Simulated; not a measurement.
**TaCrS3: one candidate structure**

Where does TaCrS3 go from the start given, hexagonal perovskite (2H) type (P6_3/mmc, No. 194)?

Program: an electronic-structure code. Level of theory: DFT PBE, scalar-relativistic, plane waves, PAW. These are calculated values, not measurements.

**1. Starting point**

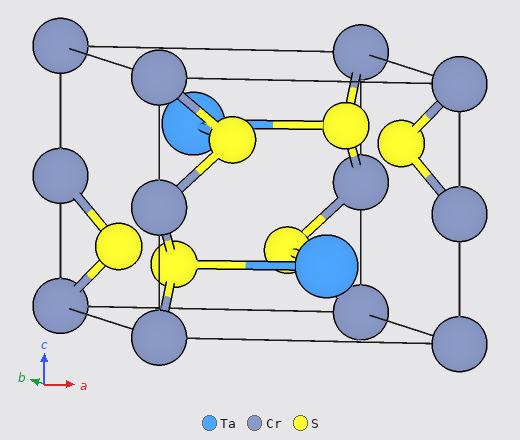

Start, viewed slightly off an axis; tantalum blue, chromium light blue, sulfur yellow. Atoms on the faces are drawn again on the opposite ones.

Structure file:

```xyz
10
Lattice="6.3118 0.0000 0.0000 -3.1559 5.4662 0.0000 0.0000 0.0000 5.3925" Properties=species:S:1:pos:R:3 pbc="T T T"
Ta    0.0000    3.6441    4.0444
Ta    3.1559    1.8221    1.3481
Cr    0.0000    0.0000    2.6962
Cr    0.0000    0.0000    0.0000
S     0.0000    1.5961    1.3481
S     4.9295    0.7981    4.0444
S     3.1559    3.8700    4.0444
S    -1.7736    4.6681    1.3481
S     1.7736    4.6681    1.3481
S     1.3823    0.7981    4.0444
```

**2. Quick check of gap, pressure and forces**

File input.yaml:

```yaml
crystal:
  lattice:
    - [6.3117887849, 0.0, 0.0]
    - [-3.1558943925, 5.466169431, 0.0]
    - [0.0, 0.0, 5.3924873988]
  atoms:
    - { symbol: Ta, position: [0.3333333333, 0.6666666667, 0.75] }
    - { symbol: Ta, position: [0.6666666667, 0.3333333333, 0.25] }
    - { symbol: Cr, position: [0.0, 0.0, 0.5], spin: 3.0 }
    - { symbol: Cr, position: [0.0, 0.0, 0.0], spin: 3.0 }
    - { symbol: S, position: [0.146, 0.2919999999, 0.25] }
    - { symbol: S, position: [0.854, 0.146, 0.75] }
    - { symbol: S, position: [0.854, 0.7080000001, 0.75] }
    - { symbol: S, position: [0.146, 0.854, 0.25] }
    - { symbol: S, position: [0.7080000001, 0.854, 0.25] }
    - { symbol: S, position: [0.2919999999, 0.146, 0.75] }
basis:
  ecutwfc: 420
kpoints:
  mp_grid: { grid: [3, 3, 4] }
hamiltonian:
  xc: pbe
scf:
  occupations: { method: gaussian, width: 0.1 }
  lower_state_search: "off"
output:
  forces: true
  stress: true
  eigenvalues: true
  populations: true
magnetization:
  spin_polarized: true
```

On the command line:

```sh
dft run input.yaml --threads 1 --pin off --max-ram 2560MiB --backend cpu --events-out ev --progress --plain --runs-dir out
```

Output:

```text
[... 51 lines left out ...]
SCF 1 converged in 18 iterations: F = -32022.614610 eV  dr2 = 9.66e-8
SCF converged after 18 iterations
Magnetization: 7.4699 μB (48.7350 up, 41.2650 down)
Absolute magnetization: 8.5526 μB (∫|ρ↑−ρ↓|, with the PAW one-centre terms)
Spin contamination: 0.2951 ħ² per cell (⟨S²⟩ above its minimum at these occupations)
Per-site moments (μB) at R_I (Å): [(2.0034841435449997, 1.3051382691218123), (2.003484143545, 1.3051382691218123), (1.0640320575114517, 0.8618226061566483), (1.064032057511451, 0.8618226061566483), (-0.06522234880078677, 0.8618226061566485), (-0.06522234880078676, 0.8618226061566485), (-0.06522234880078678, 0.8618226061566485), (-0.06522234880078674, 0.8618226061566483), (-0.06522234880078664, 0.8618226061566483), (-0.0652223488007866, 0.8618226061566483)]
Free energy (F): -32022.614610 eV
Harris-Foulkes:  -32022.614610 eV  (|F-HF|=8.04e-8)
Internal energy: -32022.549413 eV  (E = F + TS)
E sigma→0 (E₀):  -32022.582011 eV
Entropy (-TS):   -0.065196 eV (-6.520 meV/atom)
Fermi energy:    10.453120 eV
--- Per-component energies (eV) ---
  E_band       = -883.041323
  E_kinetic    = 2083.678210
  E_local      = -7754.696221  (includes V_loc(G=0)·N_el)
  E_nonlocal   = 364.393520
  E_hartree    = 3228.248951
  E_xc         = -1302.015136
  E_vxc        = -1293.614348  (∫ρ·V_xc dr)
  E_paw        = -22788.598463  (= ΣΔE_a)
  E_vpaw       = -739.274701  (= ΣTr[D̂ρ^β])
  E_aug_tail   = 0.001086  (compensation charges beyond the density's cutoff)
  E_ewald      = -5853.561360
  E_smearing   = -0.065196  (= −TS)
  E_closure    = -0.000000  (closes the sum)
  Σ components = -32022.614610   (vs F -32022.614610, Δ=0.00e0)
--- Forces (eV/Å), atoms counted from 1 ---
  atom   1  Ta     0.00000000    -0.00000000    -0.00000000
  atom   2  Ta    -0.00000000     0.00000000     0.00000000
  atom   3  Cr     0.00000000     0.00000000    -0.00000000
  atom   4  Cr     0.00000000     0.00000000     0.00000000
  atom   5  S     -0.00000000     6.98800687     0.00000000
  atom   6  S     -6.05179147     3.49400344    -0.00000000
  atom   7  S      0.00000000    -6.98800687     0.00000000
  atom   8  S      6.05179147    -3.49400344     0.00000000
  atom   9  S     -6.05179147    -3.49400344     0.00000000
  atom  10  S      6.05179147     3.49400344    -0.00000000
  max |Σ_I F_I| component: 2.22e-15 eV/Å
--- Stress (GPa, compression-positive) ---
       15.004108       0.000000       0.000000
        0.000000      15.004108      -0.000000
        0.000000      -0.000000      21.412964
  P = ⅓ Tr σ = 17.1404 GPa (171.404 kbar)
--- Band table (eV; the first three rows and the last of 18) ---
  k-point 0 ↑: bands = ["-61.9717", "-61.9322", "-59.1352", "-59.1351", "-33.6708", "-33.4514", "-33.4514", "-33.3998", "-33.3998", "-33.2942", "-25.7324", "-25.7292", "-25.6769", "-25.6769", "-25.6741", "-25.6741", "-5.2700", "-2.9213", "-2.4845", "-2.4845", "-2.3832", "-2.3832", "2.8387", "3.5568", "3.8329", "3.8329", "4.9694", "5.7247", "5.7247", "6.1886", "6.1886", "6.4884", "6.4884", "7.3232", "7.3232", "8.1026", "8.7889", "8.7889", "8.9255", "9.3781", "9.4196", "9.4196", "9.6009", "9.6009", "9.6890", "9.8606", "9.8606", "10.0328", "10.5101", "10.6376", "10.6376", "10.7714", "10.7714", "10.8486", "10.8769", "10.8769", "11.0767", "11.2452"]
  k-point 1 ↑: bands = ["-61.9659", "-61.9380", "-59.1352", "-59.1352", "-33.6167", "-33.4439", "-33.4439", "-33.4074", "-33.4074", "-33.3504", "-25.7320", "-25.7298", "-25.6765", "-25.6765", "-25.6745", "-25.6745", "-5.0027", "-3.3844", "-2.4611", "-2.4611", "-2.3887", "-2.3887", "3.1656", "3.9997", "3.9997", "4.2225", "4.7739", "5.1283", "5.1283", "5.8035", "5.8035", "6.3563", "6.3563", "7.6492", "8.2635", "8.2635", "8.7899", "9.0622", "9.0622", "9.1102", "9.2397", "9.6445", "9.6445", "9.7127", "9.7127", "10.0605", "10.2129", "10.2688", "10.2688", "10.4023", "10.4023", "10.5054", "10.7584", "10.7584", "10.7892", "10.7892", "10.9190", "11.8073"]
  k-point 2 ↑: bands = ["-61.9520", "-61.9520", "-59.1352", "-59.1352", "-33.4846", "-33.4846", "-33.4257", "-33.4257", "-33.4257", "-33.4257", "-25.7311", "-25.7311", "-25.6755", "-25.6755", "-25.6755", "-25.6755", "-4.2806", "-4.2806", "-2.4159", "-2.4159", "-2.4159", "-2.4159", "3.9874", "3.9874", "4.4445", "4.4445", "4.4445", "4.4445", "5.8133", "5.8133", "5.8246", "5.8246", "5.8246", "5.8246", "9.2111", "9.2111", "9.4135", "9.4135", "9.4135", "9.4135", "9.6086", "9.6086", "10.0801", "10.0801", "10.0801", "10.0801", "10.0857", "10.0857", "10.2081", "10.2081", "10.2081", "10.2081", "10.4104", "10.4104", "10.4104", "10.4104", "11.0427", "11.0427"]
  k-point 8 ↓: bands = ["-60.6956", "-60.6956", "-58.2812", "-58.2812", "-32.5559", "-32.5559", "-32.0506", "-32.0506", "-32.0506", "-32.0506", "-24.5055", "-24.5055", "-24.5053", "-24.5053", "-24.4877", "-24.4877", "-4.1235", "-4.1235", "-2.7145", "-2.7145", "-2.5009", "-2.5009", "4.3698", "4.3698", "4.8052", "4.8052", "5.0400", "5.0400", "5.5658", "5.5658", "6.1440", "6.1440", "6.4594", "6.4594", "8.0312", "8.0312", "8.8050", "8.8050", "8.8945", "8.8945", "10.5844", "10.5844", "11.1226", "11.1226", "11.4303", "11.4303", "11.6156", "11.6156", "12.2321", "12.2321", "12.4562", "12.4562", "12.6621", "12.6621", "12.8510", "12.8510", "13.5262", "13.5262"]
--- Löwdin populations: 10 sites ---
  site symbol       q [e]    m [muB]
     0     Ta     12.3225     2.7476
     1     Ta     12.3225     2.7476
     2     Cr     13.7970     1.2826
     3     Cr     13.7970     1.2826
     4      S      6.1768    -0.1213
     5      S      6.1768    -0.1213
     6      S      6.1768    -0.1213
     7      S      6.1768    -0.1213
     8      S      6.1768    -0.1213
     9      S      6.1768    -0.1213
  spilling = 0.007781 (of n_electrons = 90.000000)
```

Run time: 20 s. Hardware: 1 thread of Intel Xeon Platinum 8259CL at 2.50GHz (Skylake/Cascade Lake), shared host; peak memory 0.59 GiB.

Per atom:

| atom | moment in the atom's sphere (μB) | Löwdin electrons |
| --- | --- | --- |
| Ta1 | 2.00 | 12.32 |
| Ta2 | 2.00 | 12.32 |
| Cr3 | 1.06 | 13.80 |
| Cr4 | 1.06 | 13.80 |
| S5 | -0.07 | 6.18 |
| S6 | -0.07 | 6.18 |
| S7 | -0.07 | 6.18 |
| S8 | -0.07 | 6.18 |
| S9 | -0.07 | 6.18 |
| S10 | -0.07 | 6.18 |

The Löwdin counts miss 0.70 of the 90 electrons, which the atomic orbitals do not span, so they are no charges.

The probe gives pressure 17.1 GPa, largest force 6.99 eV/Å, gap on this mesh none (metal). With stress or forces this large, a rough relaxation on a coarse mesh goes ahead of the careful one.

[end of part 1 of 4]
